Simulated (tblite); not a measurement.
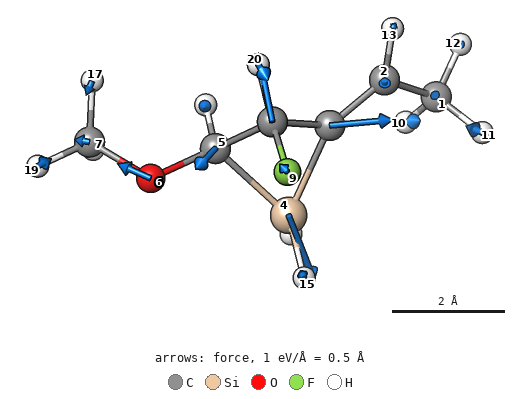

Starting geometry of C₆H₁₁FOSi with the computed forces as blue arrows. Style: ball-and-stick. Shown at a tilt.

Method: tblite, GFN2-xTB geometry optimisation, gas phase. 

What follows when this structure is relaxed?

Answer. It isn't relaxed: the largest force vector, on the Si atom, is 3.11 eV/Å. The final displacements have little in common with the starting forces (cosine between the two patterns 0.06). After 198 geometry steps the energy has fallen by 1.174 eV. The F atom moves most after the best rigid fit: 2.58 Å. By element the largest moves are F 2.58 Å, H 2.51 Å, C 1.70 Å, Si 1.25 Å, O 0.59 Å. Near-neighbour distances that change, for instance: C–Si 1.847 → 1.930 Å, C–Si 1.833 → 1.889 Å, C–C 1.513 → 1.489 Å, C–H 1.117 → 1.093 Å. Among the angles between lasting bonds that change: Si–C–O 117.1° → 105.2°, C–C–C 87.3° → 98.6°, Si–C–H 112.3° → 122.7°. Among other motions, torsion angles change about C–C by about 70°, C–C by about 65°, C–Si by about 55°.

Time and hardware: the GFN2-xTB geometry optimisation behind this (20 atoms in its input) took 1.7 s on one thread of Arm Neoverse V1, with a peak memory of 0.18 GiB. The host was shared with other jobs, which can slow a run.
